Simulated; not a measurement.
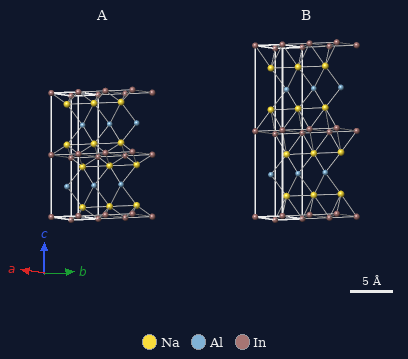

Two geometries of solid Na$_{2}$AlIn (built on the MAX phase (211) type) (coarse preliminary run), drawn at one scale. One is the start of a relaxation, the other its converged end. Style: ball-and-stick. Shown: the cell of the calculation, repeated 1 × 3 × 1 with one cell outlined, from a free direction.

Computed with DFT PBE, scalar-relativistic, plane waves, PAW. Settings: plane-wave cutoff 420 eV; k-point mesh 6 × 6 × 1; occupations gaussian; smearing width 0.1 eV; no spin polarisation; cell and atoms relaxed; force threshold 0.04 eV/Å; at most 70 steps.

### Which geometry has the lower energy?

Structure B is the relaxed one. Case: MAX phase (211) type (P6_3/mmc, No. 194). Over 11 accepted moves (13 points after the start) the energy falls by 11.432 eV per cell of the calculation. The largest force component goes from 5.5 to 0.0044 eV/Å. Pressure: 32.05 GPa at the start and −0.21 GPa at the end. The SCF was repeated twice at an unchanged geometry on a basis and grid sized afresh for the cell, which shifted the energy by 0.261 eV per cell of the calculation at most. The largest moves relative to the cell, 0.89 Å, are those of Na atoms. Al and In stay in place. The volume changes by +39.4 %, with a = b 3.392 → 3.406 Å (+0.4 %), c 15.182 → 20.993 Å (+38.3 %). Near-neighbour distances that change, for instance: Na–Na 3.264 → 5.738 Å, In–Na 2.354 → 3.336 Å, Al–Na 3.168 → 3.223 Å, In–In 3.392 → 3.406 Å. The space group stays P6_3/mmc (No. 194). The run took 45 s on 1 thread of Arm Neoverse V1, on a shared host, peak memory 0.45 GiB.
